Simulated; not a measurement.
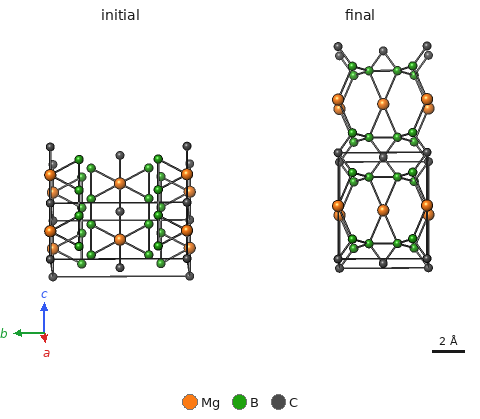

The structure of a crystal of MgB₄C (a generated structure, set up in Cmmm) before (left) and after (right) a relaxation, at one scale.

Style: ball-and-stick. Shown: the conventional cell (2 times the calculation's cell), repeated 1 × 1 × 2 with one cell outlined, from a free direction. Lengths and directions refer to the drawn axes.

Level of theory: DFT PBE, scalar-relativistic, plane waves, PAW. Set-up: plane-wave cutoff 420 eV; k-point mesh 8 × 8 × 10; occupations gaussian; smearing width 0.1 eV; no spin polarisation; cell and atoms relaxed; force threshold 0.01 eV/Å; at most 80 steps.

Q: What changed between the two?

A: The largest moves relative to the cell, 0.39 Å, are those of B atoms. Mg and C stay in place. The drawn cell changes as follows: a 5.725 → 3.034 Å (−47.0 %), b 8.654 → 5.626 Å (−35.0 %), c 3.622 → 6.851 Å (+89.2 %); the volume changes by −34.8 %. Near-neighbour distances that change, for instance: B–B 1.978 → 4.292 Å, B–B 3.646 → 1.807 Å, C–Mg 1.811 → 3.425 Å, B–B 2.942 → 1.820 Å. New near contacts form: B–B (2.94 → 1.82 Å), B–C (2.00 → 1.57 Å). Near contacts open: B–B (1.64 → 2.56 Å), C–Mg (1.81 → 3.43 Å). Bond angles that change, for instance: B–Mg–B 57.0° → 134.3°. The space group stays Cmmm (No. 65). After 44 accepted moves (48 points after the start) the energy has fallen by 1257 meV per atom. Largest force component: 0.049 eV/Å at the start, 0.00089 eV/Å at the end. Pressure: 0.09 GPa at the start and 0.01 GPa at the end. The line search rejected the trial step at point 39 of the run, counted from 0. The SCF was repeated 3 times at an unchanged geometry on a basis and grid sized afresh for the cell, which shifted the energy by 71.5 meV per atom at most.

Run time: the PBE cell relaxation behind this (6 atoms in its input) took 4.8 min of wall time on one thread of Intel Xeon 6975P-C (Granite Rapids), with a peak memory of 0.51 GiB. Command: `dft run input.yaml --threads 1 --pin off --max-ram 2048MiB --backend cpu --events-out ev --progress --plain --runs-dir out`. The host was shared, so the time is rough. The program was a development build.
